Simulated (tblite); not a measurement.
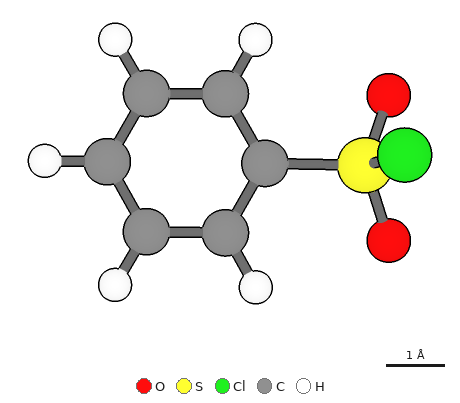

Starting structure of C6H5ClO2S. Style: ball-and-stick. Shown face on.

Computed with GFN2-xTB geometry optimisation, gas phase in tblite 0.8.0.

```xyz
15

O     2.9237   -0.0740   -1.2808
S     2.3790    0.2051    0.0297
O     2.7670    1.3646    0.8132
Cl    2.8753   -1.4076    1.1806
C     0.6180    0.0747   -0.0005
C    -0.0007   -0.6435   -1.0405
C    -1.3867   -0.7193   -1.0855
C    -2.1492   -0.0754   -0.1046
C    -1.5322    0.6450    0.9102
C    -0.1502    0.7323    0.9655
H     0.5917   -1.1409   -1.8074
H    -1.8799   -1.2842   -1.8752
H    -3.2459   -0.1408   -0.1377
H    -2.1380    1.1525    1.6561
H     0.3237    1.3196    1.7549
```

### Where does the relaxation end?

Cl4 moves most after the best rigid fit: 0.13 Å. By element the largest moves are Cl 0.13 Å, H 0.07 Å, C 0.06 Å, O 0.04 Å, S 0.03 Å. Among the contacts that change: C5–C6 1.407 → 1.377 Å, C5–C10 1.398 → 1.377 Å, O1–S2 1.446 → 1.426 Å, C8–H13 1.099 → 1.080 Å. Bond angles that change, for instance: O1–S2–O3 122.8° → 119.5°, C7–C6–H11 119.7° → 122.4°, C6–C5–C10 120.6° → 123.1°. The energy falls by 2.72 kcal/mol in 40 geometry steps.

Step by step:

| step | E − E(0), kcal/mol |
| --- | --- |
| 0 | 0.00 |
| 1 | -1.43 |
| 2 | -1.96 |
| 3 | -2.38 |
| 4 | -2.44 |
| 5 | -2.48 |
| 6 | -2.58 |
| 7 | -2.61 |
| 8 | -2.63 |
| 9 | -2.64 |
| 10 | -2.65 |
| 12 | -2.67 |
| 13 | -2.68 |
| 15 | -2.68 |
| 16 | -2.69 |
| 18 | -2.69 |
| 19 | -2.69 |
| 21 | -2.70 |
| 23 | -2.70 |
| 24 | -2.71 |
| 26 | -2.71 |
| 27 | -2.71 |
| 29 | -2.71 |
| 31 | -2.72 |
| 32 | -2.72 |
| 34 | -2.72 |
| 35 | -2.72 |
| 37 | -2.72 |
| 38 | -2.72 |
| 40 | -2.72 |

The structure at the end:

```xyz
15

O     2.9266   -0.0505   -1.2479
S     2.3497    0.2061    0.0312
O     2.7764    1.3434    0.7788
Cl    2.7504   -1.4332    1.1885
C     0.5823    0.1118   -0.0348
C     0.0018   -0.6252   -1.0429
C    -1.3805   -0.7235   -1.0727
C    -2.1369   -0.0911   -0.0966
C    -1.5274    0.6429    0.9106
C    -0.1459    0.7458    0.9472
H     0.6307   -1.0941   -1.7824
H    -1.8648   -1.2927   -1.8510
H    -3.2132   -0.1706   -0.1214
H    -2.1254    1.1297    1.6650
H     0.3718    1.3092    1.7063
```

After the run, drawn alike:

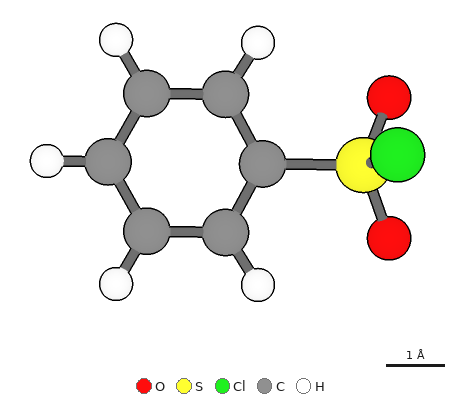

The GFN2-xTB geometry optimisation behind this (15 atoms in its input) took 0.34 s (wall time) on one thread of Arm Neoverse V1, with a peak memory of 0.18 GiB. The host was shared, so the time is rough.
